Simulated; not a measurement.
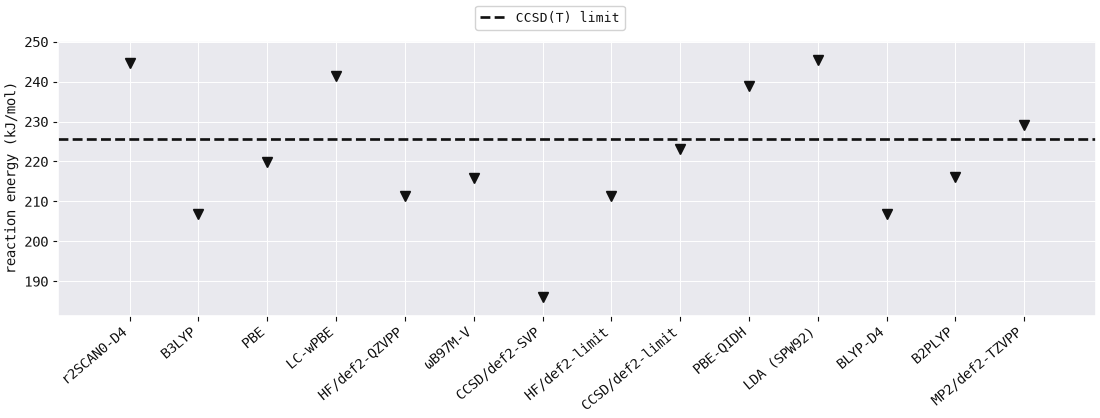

Electronic reaction energy of BSiH₃BrCl (Cl[SiH2]BBr) → BHBrCl (ClBBr) + SiH₂ ([SiH2]) [singlet] (SMILES in brackets) at several levels (functionals in def2-TZVPP unless a basis is named), isolated molecules at PBE0-D4 triple-zeta geometries, minima by their frequencies, no zero-point or thermal terms. The line is frozen-core CCSD(T) at the basis limit (MP2 extrapolated from triple and quadruple zeta, plus CCSD(T) less MP2 in a smaller set). PBE-QIDH and B2PLYP hold a correlation term that converges slowly with the basis, so part of the distance to the limit is basis error. No dispersion term is added to B3LYP, PBE, LC-wPBE, PBE-QIDH and B2PLYP. The distance of CCSD/def2-SVP and MP2/def2-TZVPP to the limit includes basis error. The limit lies 11.1 kJ/mol from CCSD(T)/def2-TZVPP, so the line itself is uncertain by a part of that.

What range do the values span, the line included?

From 186.1 kJ/mol (CCSD/def2-SVP) to 245.5 kJ/mol (LDA (SPW92)).

Give the values.

```tsv
level	kJ/mol	less CCSD(T) limit
r2SCAN0-D4	244.6	19.1
B3LYP	206.9	−18.7
PBE	219.8	−5.8
LC-wPBE	241.3	15.7
HF/def2-QZVPP	211.3	−14.3
ωB97M-V	215.8	−9.8
CCSD/def2-SVP	186.1	−39.5
HF/def2-limit	211.4	−14.2
CCSD/def2-limit	223.1	−2.5
PBE-QIDH	238.8	13.2
LDA (SPW92)	245.5	20.0
BLYP-D4	206.7	−18.8
B2PLYP	216.1	−9.5
MP2/def2-TZVPP	229.2	3.7
CCSD(T) limit	225.6	0.0
```

Caveats: no scalar relativity up to krypton; outer-core shells are correlated without core-valence functions, which makes the correlated values less sure; one conformer of each flexible molecule.
